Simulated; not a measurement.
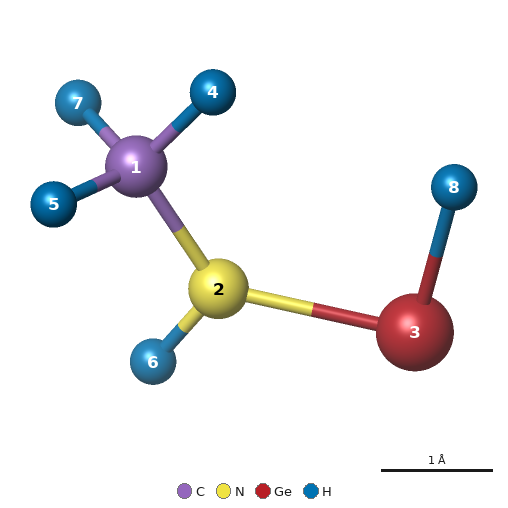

The view is orthographic, and the bar gives the scale. The computed structure is the end point of a PBE0-D4/def2-TZVP optimisation. No frequency run is at hand to confirm it as a minimum.

Give an XYZ file in the frame of the picture: x to the right, y up, z towards the viewer, origin at the mean of the atomic positions.

```xyz
8
CH5GeN
C   -0.71   0.46   0.17
N    0.03  -0.65  -0.39
Ge   1.80  -1.04  -0.37
H   -0.02   1.13   0.68
H   -1.46   0.11   0.90
H   -0.56  -1.31  -0.88
H   -1.24   1.03  -0.60
H    2.16   0.27   0.49
```

The PBE0-D4/def2-TZVP run behind this (8 atoms in its input) took 20 s (wall time) on 2 threads of Arm Neoverse V1. The host was shared, and the program was a development build.
